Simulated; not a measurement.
# Geometry relaxation of BNH₂ClF

System: BNH₂ClF.
Method: RKS PBE/def2-SVP.

It belongs to a series of runs on one base structure; here: start relaxed.

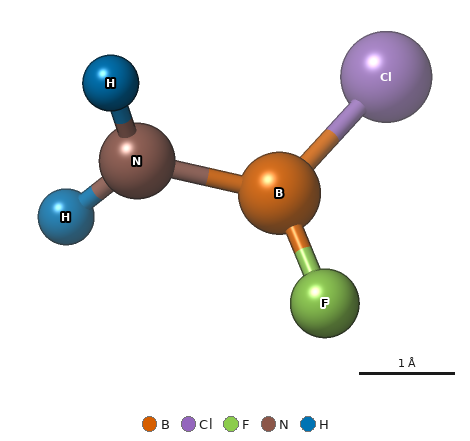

*The starting structure (ball-and-stick view, seen at a tilt).*

**Input file**
```yaml
crystal:
  periodic: [false, false, false]
  atoms:
    - { symbol: B, position_ang: [0.0, 0.0, 0.0] }
    - { symbol: Cl, position_ang: [0.0, 0.0, 1.86] }
    - { symbol: F, position_ang: [1.1431, 0.0, -0.66] }
    - { symbol: "N", position_ang: [-1.3423, 0.0, -0.775] }
    - { symbol: H, position_ang: [-2.0112, -0.8164, -0.6764] }
    - { symbol: H, position_ang: [-1.5914, 0.8164, -1.4036] }
basis:
  gaussian: { orbitals: def2-SVP }
hamiltonian:
  xc: pbe
relax:
  f_tol: 0.02
  max_steps: 40
```

Command:
```bash
dft run input.yaml --threads 1 --pin off --max-ram 2048MiB --backend cpu --events-out ev --progress --plain --runs-dir out
```

**Log**
```
The last accepted step is kept in [file] (removed where the run ends without a failure and the disk answers)
Engine: dft, aarch64-unknown-linux-gnu
Functional definition: PBE
  parameter kappa = 0.804
  parameter beta = 0.06672455060314922
  exchange = pbe_x(kappa = kappa, mu = beta*pi^2/3)
  correlation = pbe_c(beta = beta)
785 factors; their error is unknown
mean field evaluation 1: about -17416.3077 eV, gradient 6.0e1 eV
mean field evaluation 2: about -17377.3696 eV, gradient 1.2e2 eV
mean field evaluation 4: about -17422.9540 eV, gradient 1.3e1 eV
mean field evaluation 8: about -17423.2303 eV, gradient 7.9e-2 eV
mean field evaluation 16: about -17423.1901 eV, gradient 5.1e-5 eV
mean field -17423.19014567 eV, -640.2904279908 hartree, gradient 5.1e-5 eV, S^2 0.000000; 0 other end points of the search recorded, 0 dependent functions left out
the calculation of the forces begins
reference -17423.19017380 eV, -640.2904290248 hartree; 20, 20 occupied and 50, 50 virtual orbitals, 785 factors
relax step   1: F+E_penalty+E_count = -17423.19014567 eV  Δ(F+E_penalty+E_count) = +0.000e0 eV  max|allowed force component| = 3.401e0 eV/Å  Δτ_max = 0.0000 Å  (25 SCF iters, accepted)
these checks for a lower state are left out or cut short: starts, cluster_reference, orbital_swaps, neighbouring_geometries, increment
785 factors; their error is unknown
mean field -17423.75669374 eV, -640.3112482484 hartree, gradient 2.0e-5 eV, S^2 0.000000; 0 other end points of the search recorded, 0 dependent functions left out
the calculation of the forces begins
reference -17423.75672106 eV, -640.3112492525 hartree; 20, 20 occupied and 50, 50 virtual orbitals, 785 factors
relax step   2: F+E_penalty+E_count = -17423.75669374 eV  Δ(F+E_penalty+E_count) = -5.665e-1 eV  max|allowed force component| = 1.642e0 eV/Å  Δτ_max = 0.1971 Å  (31 SCF iters, accepted)
these checks for a lower state are left out or cut short: starts, cluster_reference, orbital_swaps, neighbouring_geometries, increment
785 factors; their error is unknown
mean field evaluation 32: about -17424.0616 eV, gradient 1.3e-5 eV
mean field -17424.06163457 eV, -640.3224546173 hartree, gradient 1.3e-5 eV, S^2 0.000000; 0 other end points of the search recorded, 0 dependent functions left out
the calculation of the forces begins
reference -17424.06166131 eV, -640.3224555998 hartree; 20, 20 occupied and 50, 50 virtual orbitals, 785 factors
relax step   3: F+E_penalty+E_count = -17424.06163457 eV  Δ(F+E_penalty+E_count) = -3.049e-1 eV  max|allowed force component| = 8.275e-1 eV/Å  Δτ_max = 0.1951 Å  (33 SCF iters, accepted)
these checks for a lower state are left out or cut short: starts, cluster_reference, orbital_swaps, neighbouring_geometries, increment
785 factors; their error is unknown
mean field -17424.26125591 eV, -640.3297905661 hartree, gradient 1.5e-5 eV, S^2 0.000000; 0 other end points of the search recorded, 0 dependent functions left out
the calculation of the forces begins
reference -17424.26128290 eV, -640.3297915582 hartree; 20, 20 occupied and 50, 50 virtual orbitals, 785 factors
relax step   4: F+E_penalty+E_count = -17424.26125591 eV  Δ(F+E_penalty+E_count) = -1.996e-1 eV  max|allowed force component| = 4.351e-1 eV/Å  Δτ_max = 0.1979 Å  (32 SCF iters, accepted)
these checks for a lower state are left out or cut short: starts, cluster_reference, orbital_swaps, neighbouring_geometries, increment
785 factors; their error is unknown
mean field -17424.30375613 eV, -640.3313524204 hartree, gradient 7.7e-6 eV, S^2 0.000000; 0 other end points of the search recorded, 0 dependent functions left out
the calculation of the forces begins
reference -17424.30378314 eV, -640.3313534131 hartree; 20, 20 occupied and 50, 50 virtual orbitals, 785 factors
relax step   5: F+E_penalty+E_count = -17424.30375613 eV  Δ(F+E_penalty+E_count) = -4.250e-2 eV  max|allowed force component| = 1.357e-1 eV/Å  Δτ_max = 0.1274 Å  (28 SCF iters, accepted)
these checks for a lower state are left out or cut short: starts, cluster_reference, orbital_swaps, neighbouring_geometries, increment
785 factors; their error is unknown
mean field -17424.30461109 eV, -640.3313838396 hartree, gradient 1.6e-5 eV, S^2 0.000000; 0 other end points of the search recorded, 0 dependent functions left out
the calculation of the forces begins
reference -17424.30463806 eV, -640.3313848309 hartree; 20, 20 occupied and 50, 50 virtual orbitals, 785 factors
relax step   6: F+E_penalty+E_count = -17424.30461109 eV  Δ(F+E_penalty+E_count) = -8.550e-4 eV  max|allowed force component| = 6.102e-2 eV/Å  Δτ_max = 0.0148 Å  (29 SCF iters, accepted)
these checks for a lower state are left out or cut short: starts, cluster_reference, orbital_swaps, neighbouring_geometries, increment
785 factors; their error is unknown
mean field -17424.30482223 eV, -640.3313915991 hartree, gradient 1.6e-5 eV, S^2 0.000000; 0 other end points of the search recorded, 0 dependent functions left out
the calculation of the forces begins
reference -17424.30484922 eV, -640.3313925907 hartree; 20, 20 occupied and 50, 50 virtual orbitals, 785 factors
relax step   7: F+E_penalty+E_count = -17424.30482223 eV  Δ(F+E_penalty+E_count) = -2.111e-4 eV  max|allowed force component| = 1.787e-2 eV/Å  Δτ_max = 0.0037 Å  (29 SCF iters, accepted)
785 factors; their error is unknown
mean field evaluation 64: about -17417.2605 eV, gradient 6.1e1 eV
```

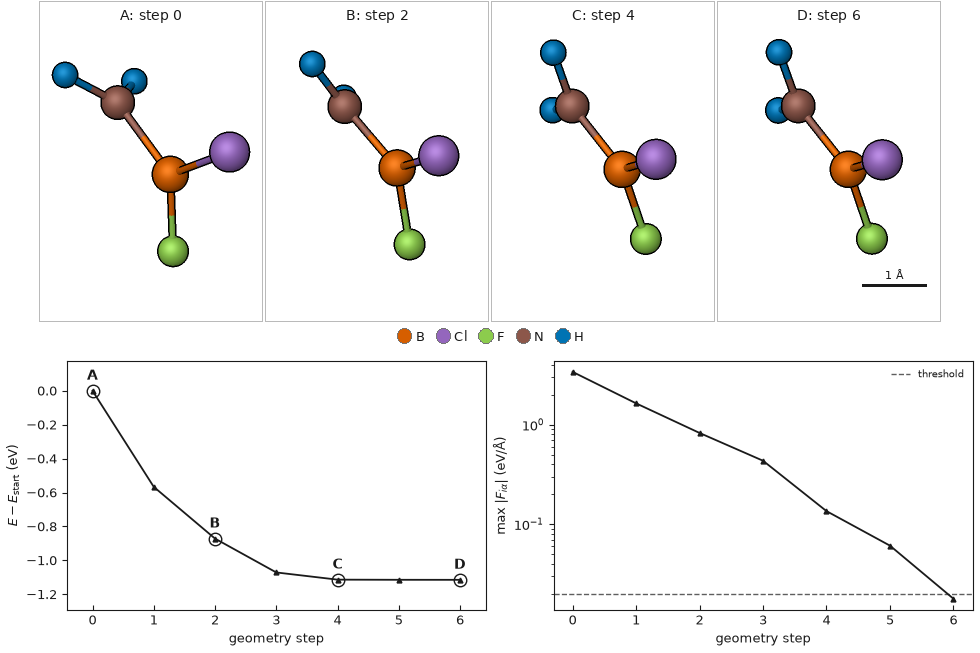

*Frames of the relaxation (ball-and-stick view, seen at a tilt) above the curves, on which the letters mark them (the first geometry is step 0 here and step 1 in the log).*

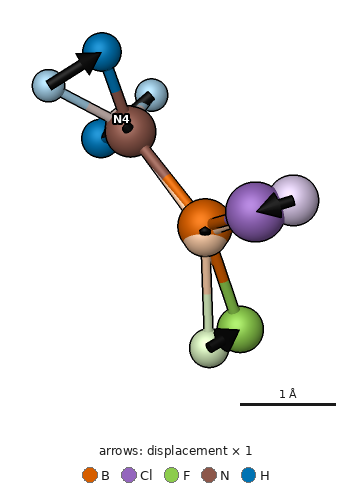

*Start (faint) and end (solid) with the displacements as black arrows, at true length (ball-and-stick view, seen at a tilt). The two geometries are laid on each other by the best rigid fit.*

The atom that moves furthest after the best rigid fit is H6 (0.70 Å). By element the largest moves are H 0.70 Å, Cl 0.42 Å, F 0.42 Å, B 0.09 Å, N 0.08 Å. Among the contacts that change: B1–N4 1.550 → 1.400 Å, B1–Cl2 1.860 → 1.781 Å, N4–H5 1.060 → 1.018 Å, B1–F3 1.320 → 1.341 Å. Among the angles that change: H5–N4–H6 120.0° → 115.1°, B1–N4–H5 120.0° → 123.0°. After 6 geometry steps the energy has fallen by 1.115 eV. Largest force component: 3.4 eV/Å at the start, 0.018 eV/Å at the end. (Atoms are counted from 1 in the order of the input.)

```
mean field -17424.30482223 eV, -640.3313915991 hartree, gradient 1.6e-5 eV, S^2 0.000000; 1 other end points of the search recorded, 0 dependent functions left out
the calculation of the forces begins
reference -17424.30484922 eV, -640.3313925907 hartree; 20, 20 occupied and 50, 50 virtual orbitals, 785 factors
Total energy: -17424.30484922 eV, -640.3313925907 hartree
Atom 0 at    -0.075035     0.037856    -0.012510 Å, force    -0.008890    -0.004656     0.009771 eV/Å
Atom 1 at    -0.005668    -0.433165     1.704190 Å, force     0.002690     0.005555    -0.017871 eV/Å
Atom 2 at     1.057122     0.434543    -0.611230 Å, force     0.005545    -0.000626     0.006431 eV/Å
Atom 3 at    -1.280779    -0.003623    -0.723617 Å, force     0.001163    -0.000333     0.002729 eV/Å
Atom 4 at    -2.160744    -0.298609    -0.305332 Å, force     0.001631     0.000179     0.000573 eV/Å
Atom 5 at    -1.336696     0.262999    -1.706500 Å, force    -0.002139    -0.000118    -0.001633 eV/Å
Dipole moment:    -0.506492    -0.006589    -0.336773 e Å
```

**Trajectory as extended XYZ (Å, eV, eV/Å), 7 frames, from step=1 to step=7**
```
6
Properties=species:S:1:pos:R:3:forces:R:3 step=1 energy=-17423.19015
B     0.0000    0.0000    0.0000   -3.4006  -0.1434  -0.3793
Cl    0.0000    0.0000    1.8600    0.2034  -0.2068  -1.6189
F     1.1431    0.0000   -0.6600    0.3073   0.3486   0.2573
N    -1.3423    0.0000   -0.7750    1.8360  -0.0577   1.0810
H    -2.0112   -0.8164   -0.6764    0.7164   1.6460  -0.0031
H    -1.5914    0.8164   -1.4036    0.3375  -1.5867   0.6630
6
Properties=species:S:1:pos:R:3:forces:R:3 step=2 energy=-17423.75669
B    -0.0425   -0.0226   -0.0203   -1.6416   0.2344  -0.2481
Cl   -0.0144   -0.1043    1.7972    0.0303  -0.3202  -0.8233
F     1.1272    0.1390   -0.6403   -0.0357   0.2417   0.0817
N    -1.3087   -0.0159   -0.7677    0.8809  -0.4459   0.8597
H    -2.0684   -0.6989   -0.5289    0.6128   1.2605  -0.1505
H    -1.4951    0.7027   -1.4951    0.1533  -0.9705   0.2806
6
Properties=species:S:1:pos:R:3:forces:R:3 step=3 energy=-17424.06163
B    -0.0923    0.0680   -0.0234    0.7770  -0.8275   0.5383
Cl   -0.0317   -0.2504    1.7479   -0.0770   0.0148  -0.3227
F     1.0930    0.2187   -0.6351   -0.1002   0.5918   0.0360
N    -1.2774   -0.0253   -0.7469   -0.0509   0.7210  -0.6784
H    -2.0622   -0.5565   -0.4059   -0.6185   0.1329   0.2638
H    -1.4311    0.5456   -1.5916    0.0695  -0.6331   0.1630
6
Properties=species:S:1:pos:R:3:forces:R:3 step=4 energy=-17424.26126
B    -0.0747    0.0516   -0.0274   -0.0667  -0.4351   0.2542
Cl   -0.0460   -0.3669    1.7124    0.0264   0.0134  -0.0982
F     1.0797    0.3570   -0.6183    0.1982   0.3092  -0.1090
N    -1.2719   -0.0309   -0.7466    0.1368   0.2262  -0.0365
H    -2.1079   -0.3953   -0.3008   -0.2559   0.1314  -0.0491
H    -1.3811    0.3846   -1.6743   -0.0389  -0.2451   0.0387
6
Properties=species:S:1:pos:R:3:forces:R:3 step=5 energy=-17424.30376
B    -0.0753    0.0351   -0.0147    0.1357   0.0630  -0.0190
Cl   -0.0151   -0.4318    1.7045    0.0251   0.0054  -0.0460
F     1.0588    0.4345   -0.6144   -0.0685  -0.0449   0.0823
N    -1.2784   -0.0045   -0.7265   -0.1125  -0.0287   0.0081
H    -2.1532   -0.3028   -0.2953    0.0401   0.0369  -0.0906
H    -1.3386    0.2695   -1.7085   -0.0199  -0.0317   0.0652
6
Properties=species:S:1:pos:R:3:forces:R:3 step=6 energy=-17424.30461
B    -0.0739    0.0381   -0.0139   -0.0351  -0.0248   0.0610
Cl   -0.0073   -0.4329    1.7035    0.0199   0.0092  -0.0196
F     1.0574    0.4353   -0.6131    0.0060   0.0002   0.0028
N    -1.2810   -0.0060   -0.7219    0.0072   0.0198  -0.0476
H    -2.1630   -0.2984   -0.3055    0.0210   0.0014   0.0040
H    -1.3339    0.2639   -1.7042   -0.0191  -0.0058  -0.0007
6
Properties=species:S:1:pos:R:3:forces:R:3 step=7 energy=-17424.30482
B    -0.0750    0.0379   -0.0125   -0.0089  -0.0047   0.0098
Cl   -0.0057   -0.4332    1.7042    0.0027   0.0056  -0.0179
F     1.0571    0.4345   -0.6112    0.0055  -0.0006   0.0064
N    -1.2808   -0.0036   -0.7236    0.0012  -0.0003   0.0027
H    -2.1607   -0.2986   -0.3053    0.0016   0.0002   0.0006
H    -1.3367    0.2630   -1.7065   -0.0021  -0.0001  -0.0016
```

**Summary**

- outcome: converged
- total energy: −17424.3048 eV
- mean-field energy: −17424.3048 eV
- largest force (length of the vector) at the end: 0.019 eV/Å
- hardware: 1 thread of Arm Neoverse V2, 24 GiB of memory available, shared host
- wall time: 12 s
- peak memory: 0.15 GiB
